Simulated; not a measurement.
The calculation's input:

```
crystal:
  periodic: [false, false, false]
  atoms:
    - {symbol: H, position_ang: [-0.793338, -0.303911, -2.192551]}
    - {symbol: Si, position_ang: [0.312179, -0.362490, -1.207941]}
    - {symbol: C, position_ang: [-0.467206, -0.277358, 0.547882]}
    - {symbol: N, position_ang: [-0.112203, 0.738961, 1.369011]}
    - {symbol: O, position_ang: [-1.259285, -1.141008, 0.872493]}
    - {symbol: H, position_ang: [1.036548, -1.650468, -1.315057]}
    - {symbol: H, position_ang: [1.257294, 0.764729, -1.448910]}
    - {symbol: H, position_ang: [0.543673, 1.442925, 1.083799]}
    - {symbol: H, position_ang: [-0.517664, 0.788718, 2.291273]}
basis:
  gaussian: {orbitals: def2-TZVPP}
hamiltonian: {xc: pbe0, dispersion: d4}
output: {orbitals: {seedname: orbitals}}
```

Command:

```sh
dft run in.yaml --threads 4 --pin off --events-out ev --progress --plain --max-ram 9574MiB
```

The reactant side of a reaction path; geometry: PBE0-D4/def2-TZVP.

Level of theory: RKS PBE0-D4/def2-TZVPP.

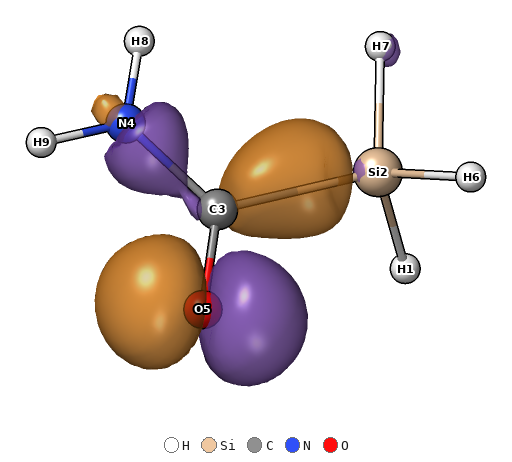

CH5NOSi. One frontier orbital at ±0.2 Å⁻³ᐟ² (orange and purple are the two phases), seen at a tilt.

Which orbital is it: HOMO or LUMO?

The HOMO, at −7.13 eV. It lies mainly on O5 (about 60 %), C3 (about 15 %), Si2 (about 15 %) and N4 (about 5 %).

The PBE0-D4/def2-TZVPP run behind this (9 atoms in its input) took 1.8 s of wall time on 4 threads of Arm Neoverse V2. The host was shared, and the program was a development build.
